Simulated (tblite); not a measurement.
# C6H4F3 (charge +1): frequency calculation

The run: frequency calculation of C6H4F3, charge +1. Method and program: GFN2-xTB harmonic vibrations, gas phase (tblite 0.8.0).

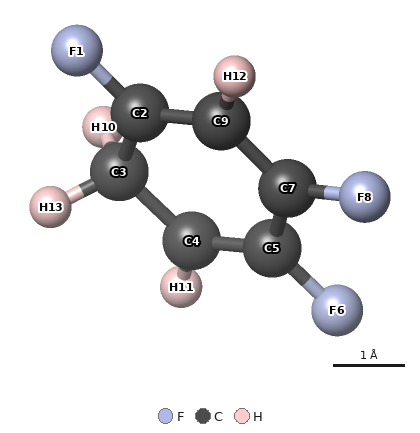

*The structure (ball-and-stick view, seen at a tilt; atoms are numbered from 1 in the order of the input).*

Bond lengths as drawn: C–C 1.36 to 1.46 Å, C–F 1.30 to 1.32 Å and C–H 1.08 to 1.11 Å.

## Key numbers

| quantity | value |
| --- | --- |
| outcome | converged |
| total energy | −777.2532 eV |
| zero-point energy | 51.7740 kcal/mol |
| hardware | 1 CPU thread, shared host |
| peak memory | 0.51 GiB |

## The input
```
{"job": {"kind": "ir", "xc": "GFN2-xTB", "basis": "xTB"}, "charge": 1, "multiplicity": 1}
F     -2.141077     1.585196     0.417982
C     -1.088628     0.836896     0.244222
C     -1.296779    -0.612356     0.270716
C     -0.093013    -1.417918     0.069888
C      1.124054    -0.835129    -0.125314
F      2.204872    -1.563127    -0.304729
C      1.250257     0.586161    -0.138966
F      2.419359     1.114800    -0.327338
C      0.142280     1.413792     0.046456
H     -2.076159    -0.894719    -0.461878
H     -0.171225    -2.497656     0.078976
H      0.263955     2.489639     0.032877
H     -1.801699    -0.903823     1.211332
```

The first line tells a small driver script what to run in tblite; the rest is the geometry in Å.

Launched with:
```bash
OMP_NUM_THREADS=1 python <driver script> task.json out
```

## The program's output
```
mode    cm-1     km/mol
  1     111.8     16.38
  2     190.7      3.15
  3     259.7      1.73
  4     267.5     20.37
  5     329.6     14.85
  6     389.3      2.09
  7     397.8      3.94
  8     459.1     16.22
  9     471.1      2.44
 10     557.3      6.21
 11     655.9      3.90
 12     694.8     20.46
 13     759.0     64.03
 14     778.4     27.15
 15     855.1      6.84
 16     889.2     51.83
 17     932.5     37.93
 18     987.3      3.55
 19    1046.0     36.10
 20    1156.5     83.81
 21    1193.9     13.94
 22    1203.3     65.85
 23    1223.3    340.16
 24    1262.2     23.29
 25    1362.9     77.56
 26    1419.1    196.50
 27    1459.3     96.03
 28    1507.3    614.57
 29    1584.5    110.41
 30    2795.9     77.65
 31    2864.7     98.90
 32    3073.5     65.86
 33    3077.7     31.59
ZPE 216.621  H(298)-E 238.871  G(298)-E 132.341 kJ/mol  S 357.30 J/(mol K)
```

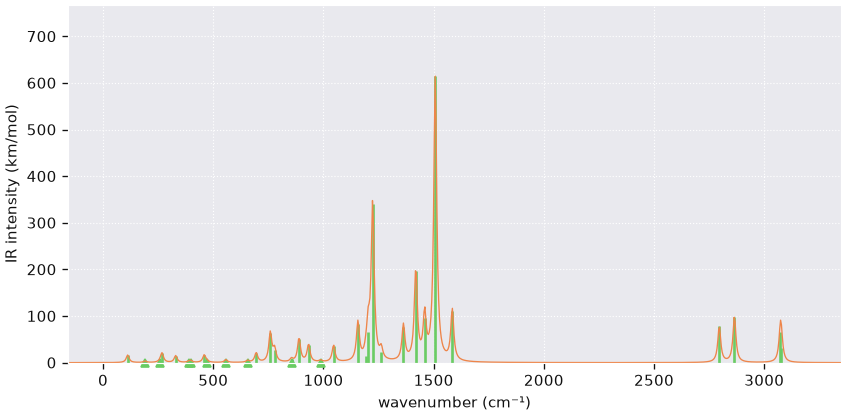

*Harmonic infrared spectrum, unscaled: sticks (degenerate modes added up, dark ones marked on the axis) with a Lorentzian envelope of 16 cm⁻¹ full width, scaled to the tallest stick.*

33 modes from 112 to 3078 cm⁻¹, none imaginary. The strongest line is at 1507 cm⁻¹ (615 km/mol).

Run time: a run of the GFN2-xTB harmonic vibrations calculation behind this (13 atoms in its input) needed 0.42 s on one thread of Arm Neoverse V1. The machine was shared with other jobs.
